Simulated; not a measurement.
# Calculations on HfAlN₂H₈O₂Cl

### Relaxation

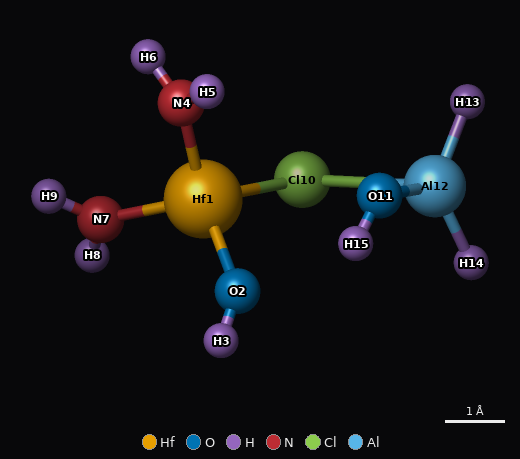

HfAlN$_{2}$H$_{8}$O$_{2}$Cl, before the relaxation. The picture is a ball-and-stick view, seen at a tilt.

The run was meant to prepare an end point of a later path (reaction) calculation, from a guessed geometry; whether the relaxed structure still is that end point isn't judged here.

All numbers below come from an electronic-structure code, RHF/def2-SVP.

The input:
```yaml
crystal:
  periodic: [false, false, false]
  atoms:
    - { symbol: Hf, position_ang: [-0.001121, 0.098529, -0.034284] }
    - { symbol: O, position_ang: [-0.168447, -0.050064, 1.97665] }
    - { symbol: H, position_ang: [-0.488258, 0.410095, 2.733821] }
    - { symbol: "N", position_ang: [1.923678, 0.344939, -0.619294] }
    - { symbol: H, position_ang: [2.721405, 0.006313, -0.106713] }
    - { symbol: H, position_ang: [2.246643, 0.729525, -1.491518] }
    - { symbol: "N", position_ang: [-0.957331, 1.731337, -0.771977] }
    - { symbol: H, position_ang: [-1.951544, 1.867137, -0.847149] }
    - { symbol: H, position_ang: [-0.500839, 2.566665, -1.097368] }
    - { symbol: Cl, position_ang: [-1.155351, -1.863656, -1.04525] }
    - { symbol: O, position_ang: [0.952668, -2.683083, 1.355856] }
    - { symbol: Al, position_ang: [-0.033476, -3.834051, 0.535637] }
    - { symbol: H, position_ang: [0.677055, -4.662403, -0.599158] }
    - { symbol: H, position_ang: [-1.364313, -4.307744, 1.244866] }
    - { symbol: H, position_ang: [0.662032, -2.101238, 2.074581] }
basis:
  gaussian: { orbitals: def2-SVP }
hamiltonian:
  xc: hf
relax:
  f_tol: 0.03
  max_steps: 50
```

Run as
```bash
dft run input.yaml --threads 4 --pin off --max-ram 5120MiB --backend cpu --events-out ev --progress --plain --runs-dir out
```

> Predict the outcome.

Over 25 accepted moves (30 points after the start) the energy falls by 28.9 kcal/mol. The largest force component goes from 1.6 to 0.026 eV/Å. The line search rejected the trial steps at points 12, 20, 23, 26, 29 of the run, counted from 0. H9 moves most after the best rigid fit: 1.93 Å. By element the largest moves are H 1.93 Å, O 1.17 Å, Cl 1.11 Å, N 0.93 Å, Al 0.72 Å, Hf 0.53 Å. Near-neighbour distances that change, for instance: Hf1–O11 3.253 → 2.180 Å, Cl10–Al12 2.764 → 2.298 Å, Hf1–H15 3.119 → 2.778 Å, Hf1–Cl10 2.491 → 2.781 Å. New bonds form, among them: Hf1–O11 (3.25 → 2.18 Å). Bond angles that change, for instance: O2–Hf1–Cl10 107.9° → 162.1°, Hf1–O2–H3 142.3° → 175.3°, N4–Hf1–Cl10 114.8° → 87.1°. Among other motions, torsion angles change about O11–Al12 by about 100°, Hf1–Cl10 by about 45°. Cost: 84 s on 4 threads of Arm Neoverse V2, on a shared host, peak memory 0.51 GiB.

History of the run:

| step | E − E(0), kcal/mol | largest force component, eV/Å | note |
| --- | --- | --- | --- |
| 0 | 0.00 | 1.6190 |  |
| 1 | -3.96 | 1.2238 |  |
| 2 | -9.78 | 1.8962 |  |
| 3 | -14.99 | 2.2493 |  |
| 4 | -19.48 | 1.3507 |  |
| 5 | -21.01 | 0.5642 |  |
| 6 | -22.49 | 0.5342 |  |
| 7 | -22.78 | 1.1383 |  |
| 8 | -23.66 | 1.1741 |  |
| 9 | -24.78 | 0.6876 |  |
| 10 | -25.52 | 0.1832 |  |
| 11 | -25.93 | 0.7242 |  |
| 12 | -25.91 | 1.1116 | rejected |
| 13 | -26.58 | 0.1835 |  |
| 14 | -26.92 | 0.1509 |  |
| 15 | -27.34 | 0.2198 |  |
| 16 | -27.61 | 0.4631 |  |
| 17 | -27.86 | 0.3015 |  |
| 18 | -28.03 | 0.3289 |  |
| 19 | -28.28 | 0.5035 |  |
| 21 | -28.55 | 0.0896 |  |
| 22 | -28.70 | 0.1038 |  |
| 23 | -28.70 | 0.4685 | rejected |
| 24 | -28.81 | 0.0451 |  |
| 25 | -28.86 | 0.1009 |  |
| 26 | -28.85 | 0.2723 | rejected |
| 27 | -28.90 | 0.0354 |  |
| 28 | -28.92 | 0.0518 |  |
| 29 | -28.92 | 0.0484 | rejected |
| 30 | -28.93 | 0.0262 |  |

The structure at the end:

```xyz
15

Hf    0.3232   -0.0921    0.3345
O     0.6316    0.7029    2.0643
H     0.7843    1.1577    2.8710
N     2.1152    0.2359   -0.6153
H     2.9002    0.7222   -0.2185
H     2.3315    0.0100   -1.5707
N    -1.2918    0.9783   -0.3500
H    -1.7224    0.8901   -1.2540
H    -1.7295    1.7413    0.1372
Cl   -0.2389   -1.9392   -1.6669
O    -0.0290   -2.0647    1.1933
Al   -0.4118   -3.4654    0.0418
H     0.7853   -4.4935   -0.0060
H    -1.9068   -3.9419    0.2164
H     0.0218   -2.1892    2.1315
```

After the run, drawn alike:

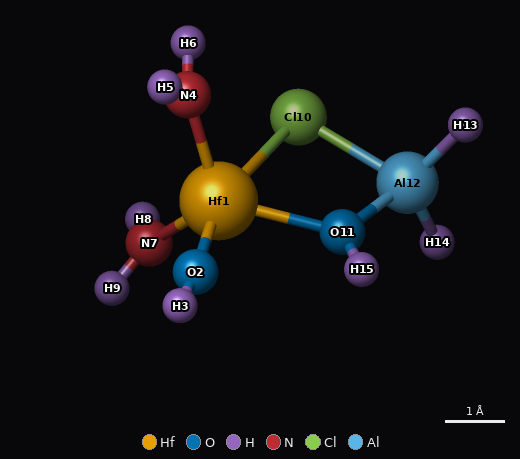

Limits of the set-up: Hartree-Fock leaves out electron correlation.

### Relaxation

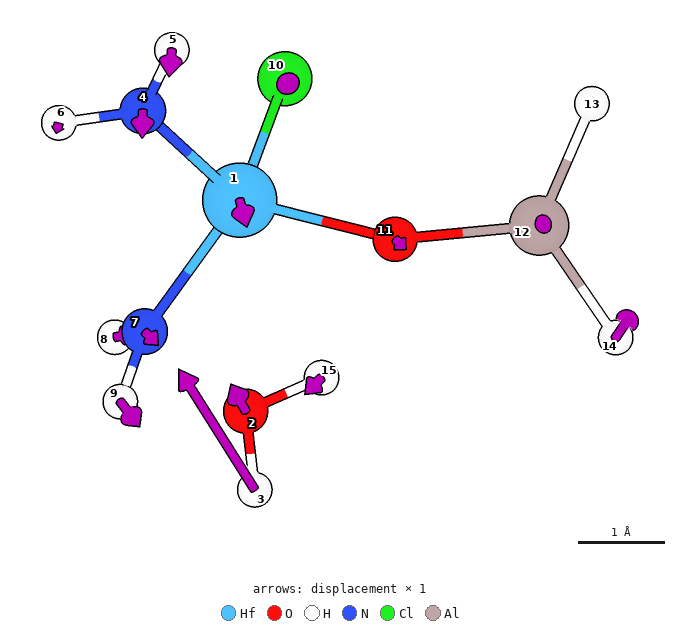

This is a relaxation of HfAlN$_{2}$H$_{8}$O$_{2}$Cl. The starting structure is drawn; purple arrows show the displacements, at their true length. The two geometries are superimposed by the best rigid fit.

Style: ball-and-stick. Shown at a tilt.

The run was meant to prepare an end point of a later path (reaction) calculation, from a guessed geometry; whether the relaxed structure still is that end point isn't judged here.

Method: RHF/def2-SVP. Settings: no spin polarisation; force threshold 0.03 eV/Å; at most 50 steps.

> Atoms of which element are displaced furthest, and by how much?

Hydrogen: up to 1.78 Å, against 0.49 Å for oxygen.

> What happened in the run?

The largest move after the best rigid fit is that of H3, 1.78 Å. By element the largest moves are H 1.78 Å, O 0.49 Å, Hf 0.42 Å, Cl 0.41 Å, N 0.40 Å, Al 0.27 Å. Some distances before and after: Hf1–H3 3.894 → 2.919 Å, Hf1–O2 3.263 → 2.405 Å, Hf1–H15 3.066 → 2.839 Å, Hf1–O11 2.034 → 1.986 Å. New bonds form, among them: Hf1–O2 (3.26 → 2.40 Å). Among the angles between lasting bonds that change: Cl10–Hf1–O11 104.4° → 96.7°, N7–Hf1–Cl10 104.8° → 97.8°, N7–Hf1–O11 117.8° → 124.1°. Among other motions, torsion angles change about O11–Al12 by about 30°. Over 30 accepted moves (32 points after the start) the energy falls by 39.9 kJ/mol. Largest force component: 1.2 eV/Å at the start, 0.025 eV/Å at the end. The line search rejected the trial steps at points 16, 22 of the run, counted from 0. The forces were under the threshold at step 26 (counted from 0), but the run went on from there. The run took 90 s on 4 threads of Arm Neoverse V2, with other jobs on the host, peak memory 0.51 GiB.

Limits of the set-up: the start holds two separate molecules, 2.2 Å apart at their closest, whose relative position is a soft coordinate and is computed without a dispersion correction; Hartree-Fock leaves out electron correlation.

### Path

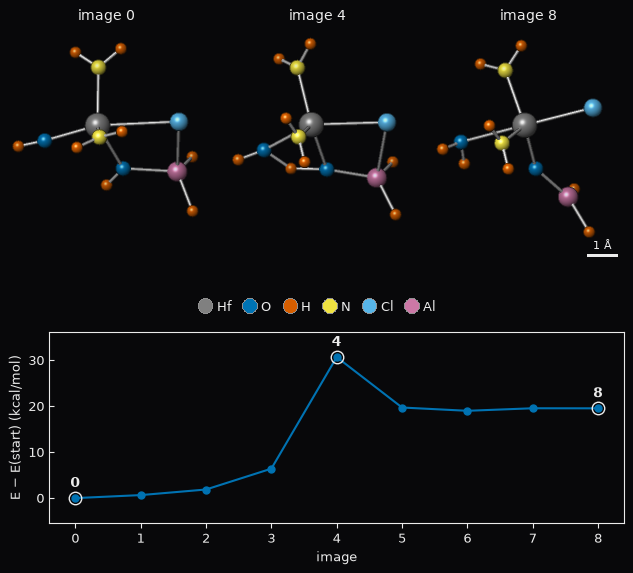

A search for the minimum-energy path of HfAlN2H8O2Cl by the nudged elastic band. Images are numbered from 0 (start) to 8 (end). The picture is a ball-and-stick view, seen from a free direction.

Method: RHF/def2-SVP. Set-up: 7 movable images; climbing image; force threshold 0.05 eV/Å; iteration limit 60; starting path through a guess of the saddle point.

Question: What happens along the path, and what is the barrier?

Answer: Forward barrier 30.7 kcal/mol, backward barrier 11.1 kcal/mol, with image 4 at the top; the reaction energy is +19.5 kcal/mol. Breaking: Al–Cl (2.30 → 4.08 Å), H–O (0.95 → 2.45 Å). Forming: H–O (2.96 → 0.95 Å). The band is converged. At the top, the vibrational analysis gives one imaginary mode (1559i cm⁻¹), as a transition state must have.

Limits of the set-up: Hartree-Fock leaves out electron correlation.

Cost: 13 min on 4 threads of Arm Neoverse V2 (shared host), peak memory 0.53 GiB.
